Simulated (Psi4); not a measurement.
## Interaction calculation of CH$_{2}$AlClF$_{2}$ (part 1 of 2)

The run: interaction calculation of CH$_{2}$AlClF$_{2}$. Method and program: B3LYP/def2-TZVP, RKS (Psi4 1.11).

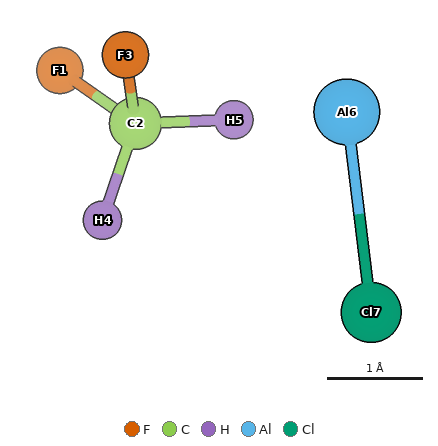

*The structure as given in the input (ball-and-stick view, seen at a tilt; atoms are numbered from 1 in the order of the input). Sticks mark near contacts.*

Bond lengths as drawn: Al–Cl 2.13 Å, C–F 1.35 Å and C–H 1.09 Å.

## Input (job.inp)
```
memory 1600 MB

molecule {
  0 1
  F     -1.083280     0.205920     0.706580
  C      0.000120    -0.002180    -0.074020
  F      1.080520    -0.164480     0.721480
  H     -0.152680    -0.918180    -0.651220
  H      0.155320     0.878920    -0.702820
  --
  0 1
  Al     3.279860     0.414330    -0.927330
  Cl     2.916030    -0.580090    -2.775620
  units angstrom
  symmetry c1
  no_reorient
  no_com
}

set {
  basis def2-TZVP
}

result, w = energy("b3lyp", bsse_type='nocp', return_wfn=True)
print_variables()
```

Hardware: 1 thread of Intel Xeon @ 2.90GHz (Ice Lake), 64 GiB of memory available, shared host.

Run as:
```bash
psi4 -i job.inp -o job.out -n 1
```

## The program's output
```
Psi4 1.11 release

  //>>>>>>>>>>>>>>>>>>>>>>>>>>>>>>>>>>>//
  //   ManyBody Setup: N-Body Levels 2 //
  //<<<<<<<<<<<<<<<<<<<<<<<<<<<<<<<<<<<//

    Model chemistry "(auto)" (§A):          3
        Number of 1-body computations:      2 (nocp: 2, cp: 0, vmfc_compute: 0)
        Number of 2-body computations:      1 (nocp: 1, cp: 0, vmfc_compute: 0)

    -----------------------------------------------------------------------
                               Psi4 1.11 release

    h
    h
    h

    -----------------------------------------------------------------------

    Memory:     1.5 GiB
    Threads:    1
                ecpint, einsums, f̶o̶r̶t̶e̶, gauxc, gcp, g̶d̶m̶a̶, geometric, g̶p̶u̶_̶d̶f̶c̶c̶,
                i̶n̶t̶e̶g̶r̶a̶t̶o̶r̶x̶x̶, i̶p̶i̶, libefp, m̶d̶i̶, m̶p̶2̶d̶, m̶r̶c̶c̶, ooo,
                o̶p̶e̶n̶f̶e̶r̶m̶i̶o̶n̶p̶s̶i̶4̶, pcmsolver, p̶s̶i̶4̶f̶o̶c̶k̶c̶i̶, p̶s̶i̶x̶a̶s̶,
                p̶y̶e̶i̶n̶s̶u̶m̶s̶, r̶e̶s̶p̶, s̶i̶m̶i̶n̶t̶, s̶n̶s̶m̶p̶2̶,
                v̶2̶r̶d̶m̶_̶c̶a̶s̶s̶c̶f̶

   => Loading Basis Set <=

    Name: DEF2-TZVP
    Role: ORBITAL
    Keyword: BASIS

         ---------------------------------------------------------
                                   SCF
                              RKS Reference
                        1 Threads,   1525 MiB Core
         ---------------------------------------------------------

  ==> Geometry <==

    Molecular point group: c1
    Full point group: C1

    Geometry (in Bohr), charge = 0, multiplicity = 1:

       Center              X                  Y                   Z               Mass
    ------------   -----------------  -----------------  -----------------  -----------------
         F           -2.047102517186     0.389132403754     1.335242685726    18.998403162730
         C            0.000226767135    -0.004119602954    -0.139877527806    12.000000000000
         F            2.041886873080    -0.310822153115     1.363399604995    18.998403162730
         H           -0.288523384835    -1.735108733873    -1.230627447421     1.007825032230
         H            0.293512261806     1.660918086187    -1.328137315494     1.007825032230

  Running in c1 symmetry.

  Rotational constants: A =      0.76432  B =      0.35522  C =      0.25480 [cm^-1]
  Rotational constants: A =  22913.79293  B =  10649.09099  C =   7638.73759 [MHz]
  Nuclear repulsion =   77.468210530799183

  Charge       = 0
  Multiplicity = 1
  Electrons    = 26
  Nalpha       = 13
  Nbeta        = 13

  ==> Algorithm <==

  SCF Algorithm Type is DF.
  DIIS enabled.
  MOM disabled.
  Fractional occupation disabled.
  Guess Type is SAD.
  Energy threshold   = 1.00e-06
  Density threshold  = 1.00e-06
  Integral threshold = 1.00e-12

  ==> Primary Basis <==

  Basis Set: DEF2-TZVP
    Blend: DEF2-TZVP
    Number of shells: 41
    Number of basis functions: 105
    Number of Cartesian functions: 120
    Spherical Harmonics?: true
    Max angular momentum: 3

  ==> DFT Potential <==

   => LibXC <=

    Version 7.1.2

   => Composite Functional: B3LYP <=

    B3LYP Hyb-GGA Exchange-Correlation Functional

    Deriv               =              1
    GGA                 =           TRUE
    Meta                =          FALSE

    Exchange Hybrid     =           TRUE
    MP2 Hybrid          =          FALSE

   => Exchange Functionals <=

    0.0800   Slater exchange
    0.7200         Becke 88

   => Exact (HF) Exchange <=

    0.2000               HF

   => Correlation Functionals <=

    0.1900   Vosko, Wilk & Nusair (VWN5_RPA)
    0.8100   Lee, Yang & Parr

   => LibXC Density Thresholds  <==

    XC_HYB_GGA_XC_B3LYP:  1.00E-15

   => Molecular Quadrature <=

    Radial Scheme          =       TREUTLER
    Pruning Scheme         =           NONE
    Nuclear Scheme         =       TREUTLER

    Blocking Scheme        =         OCTREE
    BS radius alpha        =              1
    Pruning alpha          =              1
    Radial Points          =             75
    Spherical Points       =            302
    Total Points           =         109675
    Total Blocks           =            878
    Max Points             =            256
    Max Functions          =            103
    Weights Tolerance      =       1.00E-15

   => Loading Basis Set <=

    Name: (DEF2-TZVP AUX)
    Role: JKFIT
    Keyword: DF_BASIS_SCF

  ==> Integral Setup <==

  DFHelper Memory: AOs need 0.024 GiB; user supplied 0.836 GiB.
  SCF_SUBTYPE=INCORE selected. In-core MEM_DF algorithm will be used.
  Using in-core AOs.

  ==> MemDFJK: Density-Fitted J/K Matrices <==

    J tasked:                   Yes
    K tasked:                   Yes
    wK tasked:                   No
    Memory [MiB]:               856
    Algorithm:                 Core
    Schwarz Cutoff:           1E-12
    Mask sparsity (%):       0.7256
    Fitting Condition:        1E-10

   => Auxiliary Basis Set <=

  Basis Set: (DEF2-TZVP AUX)
    Blend: DEF2-UNIVERSAL-JKFIT
    Number of shells: 87
    Number of basis functions: 265
    Number of Cartesian functions: 315
    Spherical Harmonics?: true
    Max angular momentum: 4

  Cached 100.0% of DFT collocation blocks in 0.281 [GiB].

  Minimum eigenvalue in the overlap matrix is 2.3921063757E-03.
  Reciprocal condition number of the overlap matrix is 3.8328360188E-04.
    Using symmetric orthogonalization.

  ==> Pre-Iterations <==

  SCF Guess: Superposition of Atomic Densities via on-the-fly atomic UHF (no occupation information).

   -------------------------
    Irrep   Nso     Nmo
   -------------------------
     A        105     105
   -------------------------
    Total     105     105
   -------------------------

  ==> Iterations <==

                           Total Energy        Delta E     RMS |[F,P]|

   @DF-RKS iter SAD:  -238.72223826742729   -2.38722e+02   0.00000e+00
   @DF-RKS iter   1:  -239.03033801760154   -3.08100e-01   4.08516e-03 ADIIS/DIIS
   @DF-RKS iter   2:  -239.02150808132888    8.82994e-03   4.66400e-03 ADIIS/DIIS
   @DF-RKS iter   3:  -239.09416806280220   -7.26600e-02   6.18874e-04 ADIIS/DIIS
   @DF-RKS iter   4:  -239.09547383615754   -1.30577e-03   1.89490e-04 ADIIS/DIIS
   @DF-RKS iter   5:  -239.09560974932225   -1.35913e-04   1.63741e-05 DIIS
   @DF-RKS iter   6:  -239.09561073882492   -9.89503e-07   2.17366e-06 DIIS
   @DF-RKS iter   7:  -239.09561075440394   -1.55790e-08   2.56989e-07 DIIS
  Energy and wave function converged.

  ==> Post-Iterations <==

   Electrons on quadrature grid:
      Ntotal   =   26.0000238821 ; deviation = 2.388e-05

    Orbital Energies [Eh]
    ---------------------

    Doubly Occupied:

       1A    -24.697152     2A    -24.697143     3A    -10.336878
       4A     -1.264898     5A     -1.207596     6A     -0.715787
       7A     -0.560187     8A     -0.557184     9A     -0.555127
      10A     -0.436227    11A     -0.425458    12A     -0.415500
      13A     -0.355309

    Virtual:

      14A      0.050214    15A      0.075070    16A      0.095749
      17A      0.098810    18A      0.239093    19A      0.239321
      20A      0.272757    21A      0.275345    22A      0.418715
      23A      0.424664    24A      0.474757    25A      0.521699
      26A      0.538877    27A      0.554786    28A      0.693165
      29A      0.711046    30A      0.727636    31A      0.809115
      32A      0.883829    33A      0.883898    34A      0.932512
      35A      0.958539    36A      1.011971    37A      1.360030
      38A      1.393690    39A      1.565048    40A      1.583491
      41A      1.597631    42A      1.754097    43A      1.824059
      44A      1.826238    45A      1.902345    46A      1.923675
      47A      2.053162    48A      2.199861    49A      2.280792
      50A      2.298789    51A      2.345426    52A      2.366613
      53A      2.373611    54A      2.380272    55A      2.588097
      56A      2.674708    57A      2.682786    58A      2.785456
      59A      2.903451    60A      2.965157    61A      3.076915
      62A      3.125437    63A      3.165644    64A      3.178419
      65A      3.290352    66A      3.363183    67A      3.369648
      68A      3.462411    69A      3.663350    70A      3.669416
      71A      3.689470    72A      3.734043    73A      3.814181
      74A      3.847900    75A      4.123793    76A      4.234081
      77A      4.962722    78A      5.050180    79A      6.845800
      80A      6.846825    81A      6.850416    82A      6.856264
      83A      6.863589    84A      6.883066    85A      6.926098
      86A      7.021674    87A      7.075206    88A      7.219323
      89A      7.232940    90A      7.261960    91A      7.346166
      92A      7.487812    93A      8.274400    94A      8.327757
      95A      8.354859    96A      8.376494    97A      8.685374
      98A      8.744618    99A      8.755497   100A      8.884159
     101A      8.936269   102A      8.986755   103A     22.368330
     104A     56.822053   105A     56.991354

    Final Occupation by Irrep:
              A
    DOCC [    13 ]
    NA   [    13 ]
    NB   [    13 ]

  @DF-RKS Final Energy:  -239.09561075440394

   => Energetics <=

    Nuclear Repulsion Energy =             77.4682105307991833
    One-Electron Energy =                -484.9509589512275625
    Two-Electron Energy =                 190.3084323090294845
    DFT Exchange-Correlation Energy =     -21.9212946430050408
    Empirical Dispersion Energy =           0.0000000000000000
    VV10 Nonlocal Energy =                  0.0000000000000000
    Total Energy =                       -239.0956107544039355

Computation Completed

Properties will be evaluated at   0.000000,   0.000000,   0.000000 [a0]

Properties computed using the SCF density matrix

 Multipole Moments:

 ------------------------------------------------------------------------------------
     Multipole            Electronic (a.u.)      Nuclear  (a.u.)        Total (a.u.)
 ------------------------------------------------------------------------------------

 L = 1.  Multiply by 2.5417464519 to convert [e a0] to [Debye]
 Dipole X            :          0.0419771           -0.0405913            0.0013857
 Dipole Y            :         -0.6273180            0.6058840           -0.0214340
 Dipole Z            :        -21.6264665           20.8897507           -0.7367158
 Magnitude           :                                                    0.7370288

 ------------------------------------------------------------------------------------

	total time  =          3 seconds =       0.05 minutes

    Psi4 run time: 0:00:03.06

    -----------------------------------------------------------------------
                               Psi4 1.11 release

    h
    h
    h

    -----------------------------------------------------------------------

    Memory:     1.5 GiB
    Threads:    1
                ecpint, einsums, f̶o̶r̶t̶e̶, gauxc, gcp, g̶d̶m̶a̶, geometric, g̶p̶u̶_̶d̶f̶c̶c̶,
                i̶n̶t̶e̶g̶r̶a̶t̶o̶r̶x̶x̶, i̶p̶i̶, libefp, m̶d̶i̶, m̶p̶2̶d̶, m̶r̶c̶c̶, ooo,
                o̶p̶e̶n̶f̶e̶r̶m̶i̶o̶n̶p̶s̶i̶4̶, pcmsolver, p̶s̶i̶4̶f̶o̶c̶k̶c̶i̶, p̶s̶i̶x̶a̶s̶,
                p̶y̶e̶i̶n̶s̶u̶m̶s̶, r̶e̶s̶p̶, s̶i̶m̶i̶n̶t̶, s̶n̶s̶m̶p̶2̶,
                v̶2̶r̶d̶m̶_̶c̶a̶s̶s̶c̶f̶

  ==> Geometry <==

    Molecular point group: c1
    Full point group: C1

    Geometry (in Bohr), charge = 0, multiplicity = 1:

       Center              X                  Y                   Z               Mass
    ------------   -----------------  -----------------  -----------------  -----------------
         AL           6.198037129844     0.782970225561    -1.752399727921    26.981538530000
         CL           5.510498073619    -1.096211228117    -5.245161628343    34.968852682000

  Running in c1 symmetry.

  Rotational constants: A =      0.27938  B =      0.02016  C =      0.01880 [cm^-1]
  Rotational constants: A =   8375.68889  B =    604.32748  C =    563.65810 [MHz]
  Nuclear repulsion =   54.902098933100596

  Charge       = 0
  Multiplicity = 1
  Electrons    = 30
  Nalpha       = 15
  Nbeta        = 15

  ==> Primary Basis <==

  Basis Set: DEF2-TZVP
    Blend: DEF2-TZVP
    Number of shells: 26
    Number of basis functions: 74
    Number of Cartesian functions: 84
    Spherical Harmonics?: true
    Max angular momentum: 3

   => Molecular Quadrature <=

    Radial Scheme          =       TREUTLER
    Pruning Scheme         =           NONE
    Nuclear Scheme         =       TREUTLER

    Blocking Scheme        =         OCTREE
    BS radius alpha        =              1
    Pruning alpha          =              1
    Radial Points          =             75
    Spherical Points       =            302
    Total Points           =          42677
    Total Blocks           =            398
    Max Points             =            256
    Max Functions          =             73
    Weights Tolerance      =       1.00E-15

  ==> Integral Setup <==

  DFHelper Memory: AOs need 0.012 GiB; user supplied 1.044 GiB.
  SCF_SUBTYPE=INCORE selected. In-core MEM_DF algorithm will be used.
  Using in-core AOs.

  ==> MemDFJK: Density-Fitted J/K Matrices <==

    J tasked:                   Yes
    K tasked:                   Yes
    wK tasked:                   No
    Memory [MiB]:              1068
    Algorithm:                 Core
    Schwarz Cutoff:           1E-12
    Mask sparsity (%):       1.2053
    Fitting Condition:        1E-10

   => Auxiliary Basis Set <=
```

Run time: the Psi4 run behind this (7 atoms in its input) took 13 s of wall time on one thread of Intel Xeon Platinum 8375C (Ice Lake). The machine was shared, so the time is rough.
